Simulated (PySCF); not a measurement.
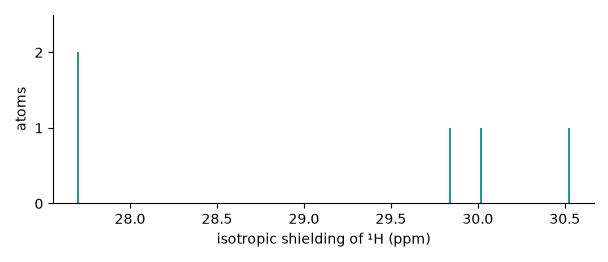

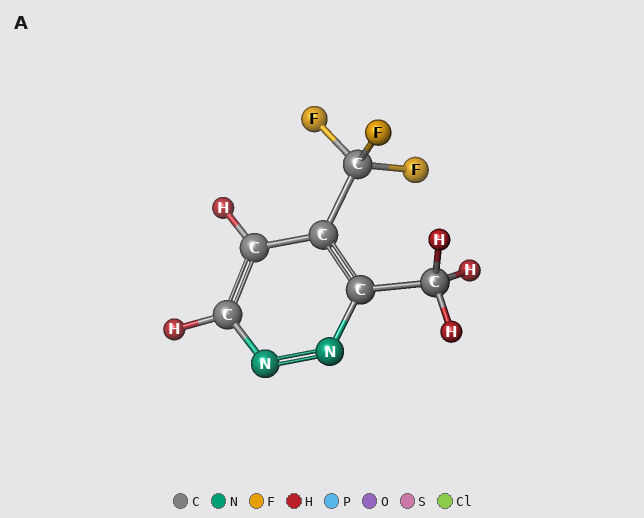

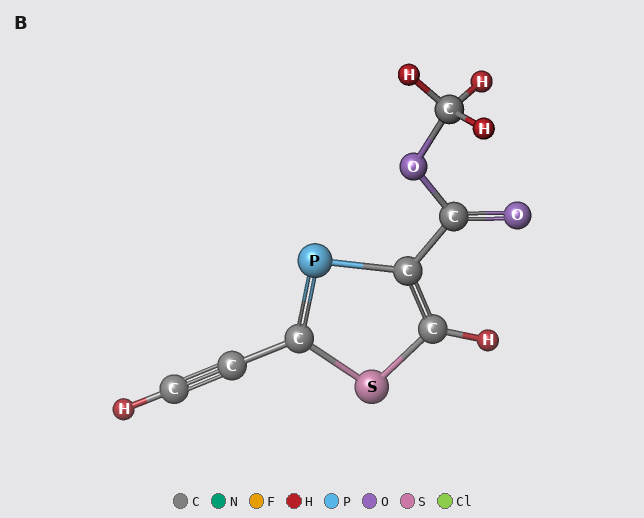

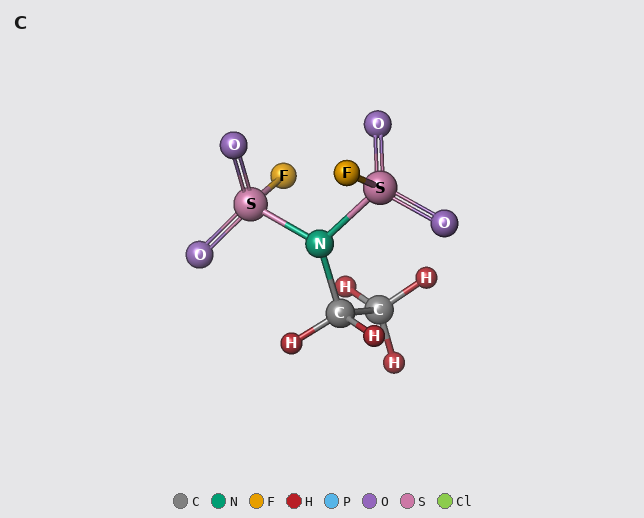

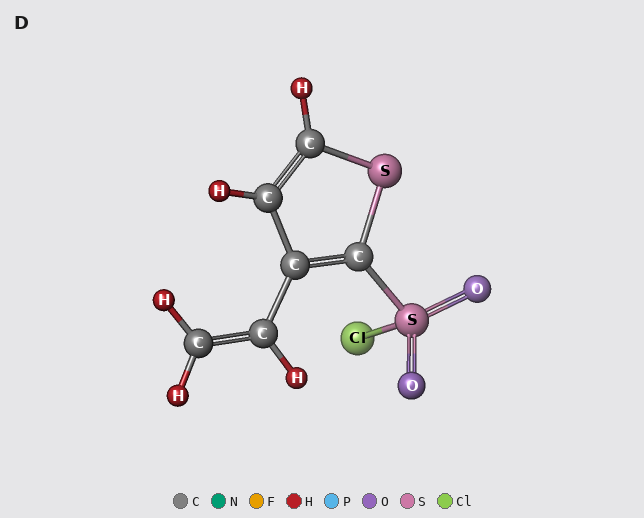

The sticks are computed shieldings of one of the molecules, for one fixed geometry (GFN2-xTB) with near-equal lines merged to their mean. Low shielding means a high chemical shift. Method: GIAO PBE0/pcSseg-1 NMR shielding, non-relativistic, gas phase (PySCF 2.14.0).

### Match the spectrum to a structure.

C, `CCN(S(=O)(=O)F)S(=O)(=O)F`. Its 5 H atoms give lines at 27.70 (2 atoms), 29.84, 30.02, 30.53 ppm.

The geometry is semi-empirical. Around P such bond lengths and angles can be off by a tenth of an ångström or more and by several degrees, and values that hang on the shape move with them.

Time and hardware: 4 timed runs behind this (PBE0/pcSseg-1 NMR shielding; inputs of 16 atoms) needed 94 s to 2.6 min of wall time each, on one thread (processor not recorded).
